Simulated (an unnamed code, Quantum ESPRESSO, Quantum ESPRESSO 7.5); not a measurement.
# honeycomb BAs, layer by layer

Aim: screening, gap and ionisation potential of honeycomb BAs against the number of layers.

Program: Quantum ESPRESSO 7.5. Level of theory: plane-wave DFT, PBE, GBRV ultrasoft pseudopotentials (geometry by the unnamed code with PAW datasets; geometry under PBE and PBE-D3(BJ)). Results are calculated unless marked as measured.

## Step 1: Starting point

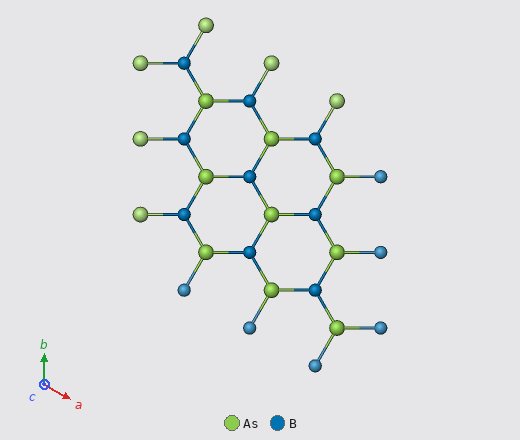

The cell as given, from above (arsenic green, boron blue). 3×3×1 cells are drawn. Some periodic images of atoms are drawn too.

The cell holds 2 atoms: 1 As and 1 B. Its edges and angles: a = 3.390 Å, b = 3.390 Å, c = 17.000 Å, α = 90.0°, β = 90.0°, γ = 120.0°. It derives from BAs. Vacuum lies along c.

Coordinates:

```cif
data_structure
_symmetry_space_group_name_H-M 'P 1'
_symmetry_Int_Tables_number 1
_cell_length_a 3.3900
_cell_length_b 3.3900
_cell_length_c 17.0000
_cell_angle_alpha 90.000
_cell_angle_beta 90.000
_cell_angle_gamma 120.000
_cell_volume 169.19
loop_
_atom_site_label
_atom_site_type_symbol
_atom_site_fract_x
_atom_site_fract_y
_atom_site_fract_z
_atom_site_occupancy
As1 As 0.66667 0.33333 0.50000 1
B2 B 0.33333 0.66667 0.50000 1
```

This sheet is a model structure: its symmetry is held, and its stability is not tested here.

## Step 2: Relaxation with the unnamed code, 1 layer

A relaxation in the unnamed code fixes the structure of this slab for the runs on it.

Contents of input.yaml:

```yaml
crystal:
  lattice:
    - [3.39, 0.0, 0.0]
    - [-1.695, 2.9358261188, 0.0]
    - [0.0, 0.0, 17.0]
  atoms:
    - { symbol: As, position: [0.6666666667, 0.3333333333, 0.5] }
    - { symbol: B, position: [0.3333333333, 0.6666666667, 0.5] }
kpoints:
  mp_grid: { grid: [12, 12, 1] }
hamiltonian:
  xc: pbe
scf:
  occupations: { method: fermi_dirac, width: 0.05 }
  convergence: { dr2_threshold: 1.0e-08 }
efield:
  axis: 3
  dipole_correction: true
  ramp_position: 0.97
  ramp_width: 0.04
relax:
  f_tol: 0.01
  cell: { fix: [c, alpha, beta] }
output:
  write_potential: true
  write_density: true
  volumetric_format: npy
```

Launch:

```bash
dft run input.yaml --threads 4 --pin off --max-ram 8192MiB --backend cpu --events-out ev --progress --plain --runs-dir out
```

Numbers of over 12 decimals in the logs are rounded to 6 here.

The program printed:

```text
Warning: relax.cell: scf.convergence.dr2_threshold = 1e-8 eV is looser than the 2e-10 eV advised for a relaxation that steers and ends on the stress (1e-10 eV for each atom of the cell: 2). What an SCF threshold leaves in a stress goes as its square root, and in the free energy as the threshold itself, and one threshold admits the most on a small cell: [figures from the program's tests cut] Set scf.convergence.dr2_threshold to 2e-10 eV or tighter. The threshold is an SCF's pass mark: one that does not reach it within its budget of iterations ends unconverged, or closes short of it on a stop that the run arms, and scf.convergence.dr2_threshold's page says what that costs each kind of run
Engine: dft, aarch64-unknown-linux-gnu
Pseudopotentials: kind: paw
Pseudopotential: As, paw, valence charge 15, recommended cutoff 420 eV (normal), As.paw
Pseudopotential: B, paw, valence charge 3, recommended cutoff 420 eV (normal), B.paw
Functional definition: PBE
  parameter kappa = 0.804
  parameter beta = 0.066725
  exchange = pbe_x(kappa = kappa, mu = beta*pi^2/3)
  correlation = pbe_c(beta = beta)
Crystal: 2 atoms, lattice volume = 169.192 Å³
Basis set: ecut = 420 eV, 3333 PW (Γ), exchange–correlation on 48×48×240 points (8 copies of the dense FFT grid, shifted against one another)
Bands: 13, of which v1, the nominal top of the filled ones, is band 9 counted from 1 (8 counted from 0)
Symmetry: 6 space group operations
k-points: 19 of 144 (time reversal used)
Non-local potential: As, projectors of the file, l = 0: 2, l = 1: 2, l = 2: 3, l = 3: 1
Non-local potential: B, projectors of the file, l = 0: 2, l = 1: 2, l = 2: 1
PAW form: soft (Blöchl's): semilocal exchange-correlation on the pseudo side does not see the compensation charge
PAW one-centre angular grid: As, 590 points (default); XC on 64 Gauss nodes
PAW one-centre angular grid: B, 110 points (default); XC on 64 Gauss nodes
Initial density: superposition of atomic densities (neutral atoms: chi_scale 0, normalization atom), corrected by the library's trained network
Initial wavefunctions: pseudopotential atomic-orbital guess
Functional: x = pbe(κ = 0.804, μ = 0.219515), c = pbe(β = 0.066725)
SCF iter   1: F=—  HF=-5011.340259 eV  |F-HF|=—  |Δ(HF+E_count)|=         —  Δρ=1.28e-3  dr2=2.76e-3  ethr=1.77e-3  p=-0.000 e·Å  D=-2.04e-4 V/Å  ΔV_dip=0.00 eV  dr2_dipole=4.97e-8  V_vac-E_F(+/−)=4.54/4.53 eV  ⟨swp⟩=6.2  Hψ=1554  notcnv=0
efield: sawtooth ramp at fractional position 0.9700 (set: `efield.ramp_position`, or a place that a band, a saddle search or an elastic batch's reference lends), width 0.0400; the density the first Hamiltonian is built on has a dipole p = -0.000 e·Å; the dipole correction subtracts the counter field D = -2.04e-4 V/Å, which shifts the + side's vacuum level by +0.00 eV against the − side's; the planar-averaged density in the ramp window peaks in size at 2.8e-5 e/Å³
preconditioner: auto → none  [insulator: Δε(μ)=0.729 eV  Ē_g=10.914 eV  σ=0.050 eV  W_gap=1.00  n_scr=10 (ndim 8)  ℏωp=8.1 eV  f_vac=0.747  D(μ)=0.00/eV (n_scr^D=0)  ε∞_Penn≈1.5]
SCF iter   2: F=—  HF=-5011.342333 eV  |F-HF|=—  |Δ(HF+E_count)|=   2.07e-3  Δρ=4.81e-4  dr2=3.44e-4  ethr=1.53e-5  p=-0.000 e·Å  D=-4.08e-5 V/Å  ΔV_dip=0.00 eV  dr2_dipole=2.24e-9  V_vac-E_F(+/−)=4.53/4.53 eV  ⟨swp⟩=2.0  Hψ=529  notcnv=0
SCF iter   3: F=—  HF=-5011.342903 eV  |F-HF|=—  |Δ(HF+E_count)|=   5.70e-4  Δρ=2.46e-4  dr2=8.29e-5  ethr=1.91e-6  p=-0.000 e·Å  D=-7.49e-5 V/Å  ΔV_dip=0.00 eV  dr2_dipole=1.49e-8  V_vac-E_F(+/−)=4.54/4.53 eV  ⟨swp⟩=2.0  Hψ=381  notcnv=0
SCF iter   4: F=—  HF=-5011.343063 eV  |F-HF|=—  |Δ(HF+E_count)|=   1.61e-4  Δρ=2.34e-5  dr2=9.23e-7  ethr=4.61e-7  p=0.000 e·Å  D=7.17e-5 V/Å  ΔV_dip=-0.00 eV  dr2_dipole=3.61e-8  V_vac-E_F(+/−)=4.54/4.54 eV  ⟨swp⟩=2.0  Hψ=391  notcnv=0
SCF iter   5: F=—  HF=-5011.343055 eV  |F-HF|=—  |Δ(HF+E_count)|=   8.65e-6  Δρ=1.10e-5  dr2=2.23e-7  ethr=5.13e-9  p=-0.000 e·Å  D=-5.81e-5 V/Å  ΔV_dip=0.00 eV  dr2_dipole=2.48e-8  V_vac-E_F(+/−)=4.54/4.54 eV  ⟨swp⟩=2.0  Hψ=419  notcnv=0
SCF iter   6: F=—  HF=-5011.343055 eV  |F-HF|=—  |Δ(HF+E_count)|=   1.73e-7  Δρ=5.92e-6  dr2=3.23e-7  ethr=1.24e-9  p=0.000 e·Å  D=9.22e-5 V/Å  ΔV_dip=-0.00 eV  dr2_dipole=6.11e-8  V_vac-E_F(+/−)=4.53/4.54 eV  ⟨swp⟩=3.1  Hψ=491  notcnv=0
SCF iter   7: F=-5011.343055 eV  HF=-5011.343055 eV  |F-HF|=1.11e-8  |Δ(HF+E_count)|=   7.93e-8  Δρ=8.66e-7  dr2=1.24e-9  ethr=5.56e-11  p=-0.000 e·Å  D=-1.56e-6 V/Å  ΔV_dip=0.00 eV  dr2_dipole=1.09e-11  V_vac-E_F(+/−)=4.54/4.54 eV  ⟨swp⟩=7.6  Hψ=1470  notcnv=0
SCF 1 converged in 7 iterations: F = -5011.343055 eV  dr2 = 1.24e-9
  greatest PAW one-centre occupation: 0.999 electrons in one spin orbital (limit 2), on the As atom at site 0 (counted from 0), in its partial waves of l = 2
relax step   1: F+E_penalty+E_count = -5011.34305488 eV  Δ(F+E_penalty+E_count) = +0.000e0 eV  max|allowed force component| = 2.474e-6 eV/Å  Δτ_max = 0.0000 Å  P = -0.107 GPa  Ω = 169.192 Å³  fix = [c, alpha, beta]  reactions: c -0.000 GPa  (7 SCF iters, accepted)
Crystal: 2 atoms, lattice volume = 168.853 Å³
Basis set: ecut = 420 eV, 3309 PW (Γ), exchange–correlation on 48×48×240 points (8 copies of the dense FFT grid, shifted against one another)
Initial density: handed on by an earlier stage of this run
Initial wavefunctions: those handed on with the density
iter 1 solved again at ethr=5.15e-7 eV; its pass at ethr=3.10e-3 eV (dr2=9.27e-5 eV) is discarded
SCF iter   1: F=—  HF=-5011.343365 eV  |F-HF|=—  |Δ(HF+E_count)|=         —  Δρ=1.82e-4  dr2=9.62e-5  ethr=5.15e-7  p=-0.000 e·Å  D=-1.56e-6 V/Å  ΔV_dip=0.00 eV  dr2_dipole=1.12e-11  V_vac-E_F(+/−)=4.54/4.54 eV  ⟨swp⟩=2.2  Hψ=1579  notcnv=0
efield: sawtooth ramp at fractional position 0.9700 (set: `efield.ramp_position`, or a place that a band, a saddle search or an elastic batch's reference lends), width 0.0400; the density the first Hamiltonian is built on has a dipole p = -0.000 e·Å; the dipole correction subtracts the counter field D = -1.56e-6 V/Å, which shifts the + side's vacuum level by +0.00 eV against the − side's; the planar-averaged density in the ramp window peaks in size at 3.9e-7 e/Å³
preconditioner: auto → none  [insulator: Δε(μ)=0.753 eV  Ē_g=10.970 eV  σ=0.050 eV  W_gap=1.00  n_scr=10 (ndim 8)  ℏωp=8.1 eV  f_vac=0.743  D(μ)=0.00/eV (n_scr^D=0)  ε∞_Penn≈1.5]
[...]
efield: sawtooth ramp at fractional position 0.9700 (set: `efield.ramp_position`, or a place that a band, a saddle search or an elastic batch's reference lends), width 0.0400; the density the first Hamiltonian is built on has a dipole p = -0.000 e·Å; the dipole correction subtracts the counter field D = -1.86e-6 V/Å, which shifts the + side's vacuum level by +0.00 eV against the − side's; the planar-averaged density in the ramp window peaks in size at 3.8e-7 e/Å³
preconditioner: auto → none  [insulator: Δε(μ)=0.754 eV  Ē_g=10.978 eV  σ=0.050 eV  W_gap=1.00  n_scr=10 (ndim 8)  ℏωp=8.1 eV  f_vac=0.743  D(μ)=0.00/eV (n_scr^D=0)  ε∞_Penn≈1.5]
SCF iter   2: F=—  HF=-5011.343415 eV  |F-HF|=—  |Δ(HF+E_count)|=   1.02e-5  Δρ=4.83e-5  dr2=5.11e-6  ethr=2.64e-7  p=0.000 e·Å  D=1.42e-6 V/Å  ΔV_dip=-0.00 eV  dr2_dipole=1.82e-11  V_vac-E_F(+/−)=4.53/4.53 eV  ⟨swp⟩=2.0  Hψ=318  notcnv=0
SCF iter   3: F=—  HF=-5011.343405 eV  |F-HF|=—  |Δ(HF+E_count)|=   1.01e-5  Δρ=1.42e-5  dr2=2.99e-7  ethr=2.84e-8  p=-0.000 e·Å  D=-1.03e-6 V/Å  ΔV_dip=0.00 eV  dr2_dipole=5.26e-12  V_vac-E_F(+/−)=4.53/4.53 eV  ⟨swp⟩=2.0  Hψ=319  notcnv=0
SCF iter   4: F=—  HF=-5011.343405 eV  |F-HF|=—  |Δ(HF+E_count)|=   3.93e-8  Δρ=4.28e-6  dr2=2.04e-8  ethr=1.66e-9  p=0.000 e·Å  D=1.22e-6 V/Å  ΔV_dip=-0.00 eV  dr2_dipole=1.36e-11  V_vac-E_F(+/−)=4.53/4.53 eV  ⟨swp⟩=2.2  Hψ=332  notcnv=0
SCF iter   5: F=-5011.343405 eV  HF=-5011.343405 eV  |F-HF|=5.88e-10  |Δ(HF+E_count)|=   5.17e-9  Δρ=9.76e-7  dr2=1.11e-9  ethr=5.56e-11  p=-0.000 e·Å  D=-2.38e-6 V/Å  ΔV_dip=0.00 eV  dr2_dipole=3.53e-11  V_vac-E_F(+/−)=4.53/4.53 eV  ⟨swp⟩=8.2  Hψ=1295  notcnv=0
SCF 3 converged in 5 iterations: F = -5011.343405 eV  dr2 = 1.11e-9
relax step   3: F+E_penalty+E_count = -5011.34340523 eV  Δ(F+E_penalty+E_count) = -7.525e-5 eV  max|allowed force component| = 1.435e-6 eV/Å  Δτ_max = 0.0000 Å  P = +0.000 GPa  Ω = 168.611 Å³  energy of the carried Pulay correction = +5.958e-5 eV  fix = [c, alpha, beta]  reactions: c +0.000 GPa  (5 SCF iters, accepted)
Initial wavefunctions: pseudopotential atomic-orbital guess (no wavefunctions were taken with the density)
iter 1 solved again at ethr=8.04e-8 eV; its pass at ethr=3.10e-3 eV (dr2=1.45e-5 eV) is discarded
SCF iter   1: F=—  HF=-5011.343348 eV  |F-HF|=—  |Δ(HF+E_count)|=         —  Δρ=3.03e-6  dr2=3.00e-9  ethr=8.04e-8  p=-0.000 e·Å  D=-2.38e-6 V/Å  ΔV_dip=0.00 eV  dr2_dipole=3.44e-11  V_vac-E_F(+/−)=4.53/4.53 eV  ⟨swp⟩=4.1  Hψ=2340  notcnv=0
efield: sawtooth ramp at fractional position 0.9700 (set: `efield.ramp_position`, or a place that a band, a saddle search or an elastic batch's reference lends), width 0.0400; the density the first Hamiltonian is built on has a dipole p = -0.000 e·Å; the dipole correction subtracts the counter field D = -2.38e-6 V/Å, which shifts the + side's vacuum level by +0.00 eV against the − side's; the planar-averaged density in the ramp window peaks in size at 3.8e-7 e/Å³
eigensolver tolerance schedule: the retry pair's looser diagonalisation over-reported the residual by 4822.40 of it (diagonalisation noise at 0.14 of the residual, at the tolerance the schedule requests for it); recorded, not acted on — ethr = c·dr2/N_el stays at c = 1.0e-1
preconditioner: auto → none  [insulator: Δε(μ)=0.758 eV  Ē_g=10.974 eV  σ=0.050 eV  W_gap=1.00  n_scr=10 (ndim 8)  ℏωp=8.1 eV  f_vac=0.743  D(μ)=0.00/eV (n_scr^D=0)  ε∞_Penn≈1.5]
SCF iter   2: F=—  HF=-5011.343344 eV  |F-HF|=—  |Δ(HF+E_count)|=   4.51e-6  Δρ=1.55e-6  dr2=9.16e-10  ethr=1.67e-11  p=0.000 e·Å  D=1.91e-6 V/Å  ΔV_dip=-0.00 eV  dr2_dipole=3.08e-11  V_vac-E_F(+/−)=4.53/4.53 eV  ⟨swp⟩=11.7  Hψ=1771  notcnv=0
SCF iter   3: F=-5011.343344 eV  HF=-5011.343344 eV  |F-HF|=6.90e-10  |Δ(HF+E_count)|=   3.13e-9  Δρ=5.02e-7  dr2=9.16e-10  ethr=5.09e-12  p=-0.000 e·Å  D=-4.98e-6 V/Å  ΔV_dip=0.00 eV  dr2_dipole=1.66e-10  V_vac-E_F(+/−)=4.53/4.53 eV  ⟨swp⟩=5.8  Hψ=1262  notcnv=0
SCF 4 converged in 3 iterations: F = -5011.343344 eV  dr2 = 9.16e-10
relax step   4: F+E_penalty+E_count = -5011.34334392 eV  Δ(F+E_penalty+E_count) = +6.131e-5 eV  max|allowed force component| = 5.062e-6 eV/Å  Δτ_max = 0.0000 Å  P = -0.000 GPa  Ω = 168.611 Å³  fix = [c, alpha, beta]  reactions: c -0.000 GPa  stress off target by 4.42e-5 GPa on what of the cell is left free  SCF on the basis re-selected at this cell (its energy is not comparable with the rows above)  (3 SCF iters)
basis re-selected at this cell: Δ(F+E_penalty+E_count) = +6.131e-5 eV, ΔP = -0.000 GPa vs the last step (what re-selecting the basis moved, of the pressure what is left beyond the Pulay correction that the steps carried, after the strain that the cell walked since its last selection, with what the two solves' SCF thresholds leave and, on support functions, any second-order correction that the steps lacked; it is no m [...]
WARN: The output density's exchange-correlation potential varies sharply where the density is thin. Do not read a vacuum level from v_tot or v_xc, or from such a field of the output density. On a cell that repeats whose density bears no net charge and no dipole along the vacuum's axis use v_es (v_loc + v_h of the components); under efield.dipole_correction with no amplitude use v_es + v_field, which holds any externa [...]
SCF converged after 3 iterations
Free energy (F): -5011.343344 eV
Harris-Foulkes:  -5011.343344 eV  (|F-HF|=6.90e-10)
Internal energy: -5011.343332 eV  (E = F + TS)
E sigma→0 (E₀):  -5011.343338 eV
Entropy (-TS):   -0.000012 eV (-0.006 meV/atom)
Fermi energy:    -1.991377 eV
Dipole field:    D = 0.000014 V/Å  (p = 0.000013 e·Å, saw-weighted, corrected)
Work function:   Φ+ = 4.5292 eV   Φ− = 4.5294 eV
Levels:          The Fermi level and band energies are counted from a zero that moves with the ramp; work functions are not
--- Per-component energies (eV) ---
  E_band       = -446.112043
  E_kinetic    = 149.268640
  E_local      = -8494.917932  (includes V_loc(G=0)·N_el)
  E_nonlocal   = -657.571148
  E_hartree    = 4222.580357
  E_xc         = -109.689200
  E_vxc        = -115.216517  (∫ρ·V_xc dr)
  E_paw        = -1915.168464  (= ΣΔE_a)
  E_vpaw       = 227.164199  (= ΣTr[D̂ρ^β])
  E_aug_tail   = 0.000004  (compensation charges beyond the density's cutoff)
  E_efield     = 0.000000  (sawtooth field / dipole correction)
  E_vefield    = -0.000043  (∫n·V_field dr)
  E_ewald      = 1794.154411
  E_smearing   = -0.000012  (= −TS)
  E_closure    = 0.000000  (closes the sum)
  Σ components = -5011.343344   (vs F -5011.343344, Δ=0.00e0)
--- Forces (eV/Å), atoms counted from 1 ---
  atom   1  As     0.00000000    -0.00000000    -0.00000751
  atom   2  B      0.00000000     0.00000000    -0.00001763
  max |Σ_I F_I| component: 2.51e-5 eV/Å
--- Stress (GPa, compression-positive) ---
       -0.000044      -0.000000      -0.000000
       -0.000000      -0.000044       0.000000
       -0.000000       0.000000      -0.000142
  P = ⅓ Tr σ = -0.0001 GPa (-0.001 kbar)
--- Band table (eV; the first three rows and the last of 19) ---
  k-point 0: bands = [... 5 lower, -16.1907, -6.2871, -3.9043, -3.9043, 1.2344, 1.4246, 2.3318, 2.4492]
  k-point 1: bands = [... 5 lower, -16.0947, -6.1784, -4.5389, -4.1137, 1.3662, 1.5754, 2.4483, 2.7068]
  k-point 2: bands = [... 5 lower, -15.8104, -5.9161, -5.8554, -4.5994, 1.2761, 1.7559, 2.7856, 3.2804]
  k-point 18: bands = [... 5 lower, -13.3051, -10.2592, -8.3511, -2.3706, -1.6121, 4.0499, 4.2363, 6.1087]
--- Relaxed structure (3 steps of the walk, 3 accepted, 1 SCFs on fresh bases) ---
  F+E_penalty+E_count = -5011.34334392 eV   max|allowed force component| = 5.062e-6 eV/Å   (the final SCF, on the basis selected at the relaxed cell)
  cell:  # Å, volume = 168.6114 Å³
    - [3.384182, -4.3061307733094326e-19, 0]
    - [-1.692091, 2.930788, 0]
    - [0, 0, 17.0]
  atoms:
    - { symbol: As, position: [0.666667, 0.333333, 0.500000] }
    - { symbol: B, position: [0.333333, 0.666667, 0.500000] }
```

Elapsed: 3.6 s, on 4 threads of Arm Neoverse V1, shared host; peak memory 0.42 GiB; 13 s of CPU time.

Step by step:

```csv
step,energy less that of the first step (eV),largest force component (eV/Å),pressure (GPa),volume (Å³)
1,0.0000,0.0000,-0.11,169.19
2,-0.0003,0.0000,-0.04,168.85
3,-0.0003,0.0000,0.00,168.61
4*,-0.0003,0.0000,0.00,168.61
```

Relaxation steps marked * repeat the geometry before them on a plane-wave basis chosen anew for their cell, so energy and pressure can jump there.

Forces are held to the 6 operations that the run works with; a distortion that breaks them can't arise in this run.

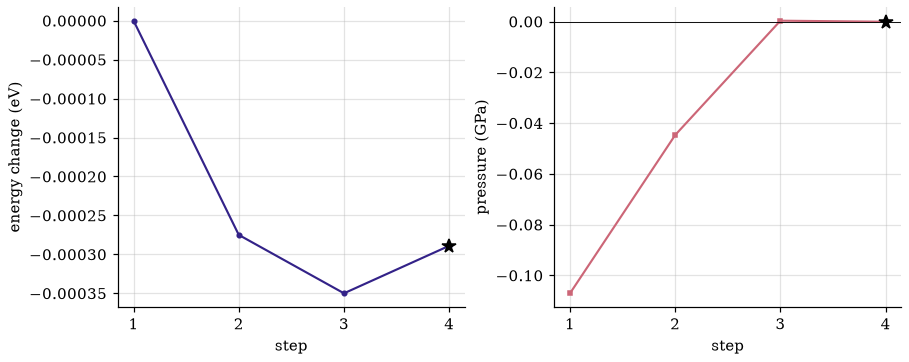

Energy and pressure along the relaxation. Stars mark steps on a basis chosen anew.

| cell as run | before | after | change |
| --- | --- | --- | --- |
| a (Å) | 3.390 | 3.384 | -0.2 % |
| b (Å) | 3.390 | 3.384 | -0.2 % |

The relaxed structure:

```xyz
2
Lattice="3.3842 0.0000 0.0000 -1.6921 2.9308 0.0000 0.0000 0.0000 17.0000" Properties=species:S:1:pos:R:3
As    1.6921    0.9769    8.5000
B     0.0000    1.9539    8.5000
```

This step gave:

```
free energy                                                      : -5011.3433 eV
Fermi energy                                                     : -1.991 eV
gap by band count                                                : 0.7585 eV
symmetry operations                                              : 6
dipole along the normal                                          : 1.30e-5 e·Å
vacuum level at the upper face over a Fermi level inside the gap : 4.529 eV
vacuum level at the lower face over a Fermi level inside the gap : 4.529 eV
```

(Part 1 of 7 ends here.)

[Logs are printed without paths, hosts, clocks, repeated set-up lines and the standing remarks that a program may print on its own settings, such as how far it seeks lower states.]

[Hosts, paths, dates, database ids (printed as entryN), source tags and the programs' standing remarks are cut or masked in the printed files.]

[Maps of the electrostatic potential energy from the unnamed code leave out the sawtooth potential of an applied field or a dipole correction, so their vacuum need not be flat; planar profiles and work functions include it.]
